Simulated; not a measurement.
**C5H5Li (LiCp) (charge +1, doublet): density, localisation and related maps**

Input file:

```
crystal:
  periodic: [false, false, false]
  atoms:
    - {symbol: Li, position_ang: [-0.036092, 0.024141, -1.814490]}
    - {symbol: C, position_ang: [-0.885549, 0.819465, 0.185543]}
    - {symbol: C, position_ang: [0.452146, 1.138988, 0.140536]}
    - {symbol: C, position_ang: [1.192249, -0.107326, 0.153375]}
    - {symbol: C, position_ang: [0.264242, -1.201362, 0.109085]}
    - {symbol: C, position_ang: [-1.007551, -0.659573, 0.173758]}
    - {symbol: H, position_ang: [-1.720905, 1.517728, 0.261898]}
    - {symbol: H, position_ang: [0.886530, 2.137966, 0.184171]}
    - {symbol: H, position_ang: [2.279324, -0.197439, 0.226953]}
    - {symbol: H, position_ang: [0.521981, -2.260222, 0.132631]}
    - {symbol: H, position_ang: [-1.946365, -1.212354, 0.246553]}
basis:
  gaussian: {orbitals: def2-TZVP, initial_orbitals: start.molden}
total_charge: 1
magnetization: {spin_polarized: true, initial_magnetization: 1}
hamiltonian: {xc: pbe0, dispersion: d4}
scf: {omitted_lower_state_checks: [starts]}
output: {orbitals: {seedname: orbitals}}
```

Run with:

```sh
dft run in.yaml --threads 4 --pin off --events-out ev --progress --plain --max-ram 3916MiB
```

Geometry: PBE0-D4/def2-SVP.

Level of theory: UKS PBE0-D4/def2-TZVP.

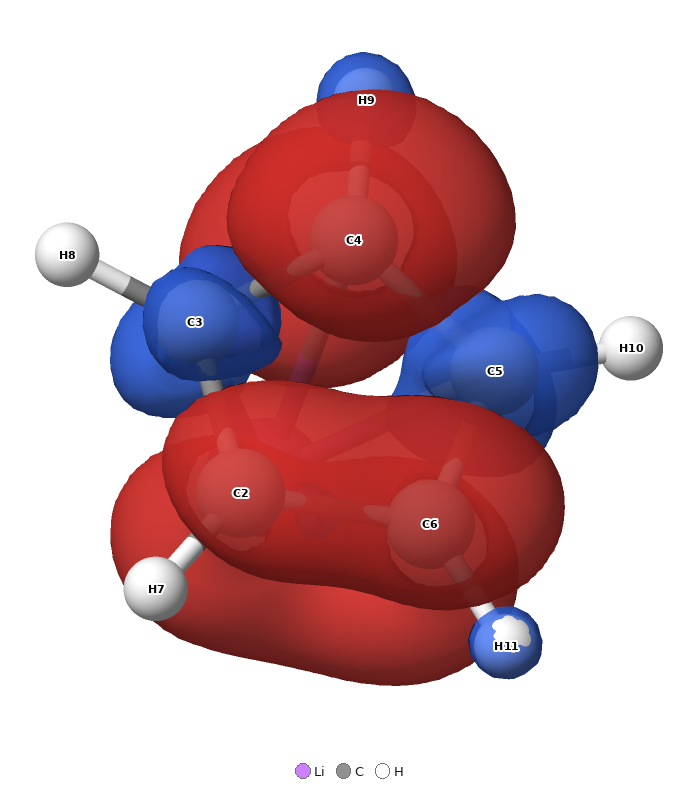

Figure 1. Isosurfaces of the spin density (α minus β) at +0.015 (red) and −0.015 e/Å³ (blue), seen at a tilt.

### Describe the spin distribution.

The unpaired spin (1 electron) lies mostly on C4 (about 0.4), C2 (about 0.2) and C6 (about 0.2), in electrons by Hirshfeld's partition.

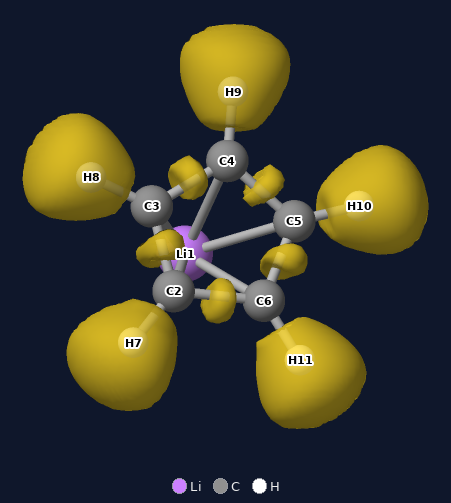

Figure 2. Isosurface of the electron localisation function at 0.85 (yellow), seen at a tilt. Only the valence region is drawn (cores and ρ < 0.01 e/Å³ removed).

### What do the ELF domains correspond to?

At this value the surface marks out five regions between bonded C–C atoms (shared pairs) and five regions around hydrogen nuclei. Along the contacts the grid gives the following. C–C (1.38 Å): the ELF peaks at about 0.95 between the atoms, as expected for a covalent bond. C–Li (2.30 Å): the ELF peaks at about 0.70 in the valence shell of C, 0.7 Å from its nucleus, and is about 0.50 at the midpoint.

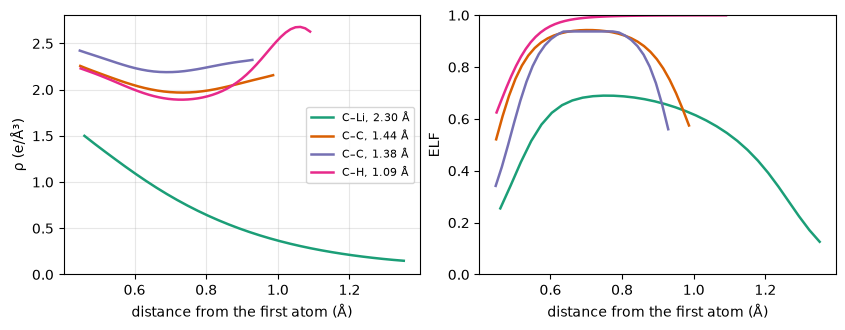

Figure 3. Total electron density and electron localisation function along straight lines between neighbouring atoms. The curves leave out the atomic cores.

### Compare the contacts.

C–Li (2.30 Å): ρ is about 0.24 e/Å³ halfway; the ELF peaks at about 0.70 in the valence shell of C, 0.7 Å from its nucleus, and is about 0.50 at the midpoint.
C–C (1.44 Å): ρ is about 2 e/Å³ halfway; the ELF peaks at about 0.95 between the atoms; localised, covalent bonding.
C–C (1.38 Å): ρ is about 2.2 e/Å³ halfway; the ELF peaks at about 0.95 between the atoms: a covalent bond.
C–H (1.09 Å): ρ is about 2.1 e/Å³ halfway; the ELF climbs to about 1 towards the hydrogen, as it does in any bond to H; an ordinary covalent bond to hydrogen.

Run time: the PBE0-D4/def2-TZVP single point behind this (11 atoms in its input) took 4.5 s of wall time on 4 threads of Arm Neoverse V2. The host was shared with other jobs. The program was a development build.
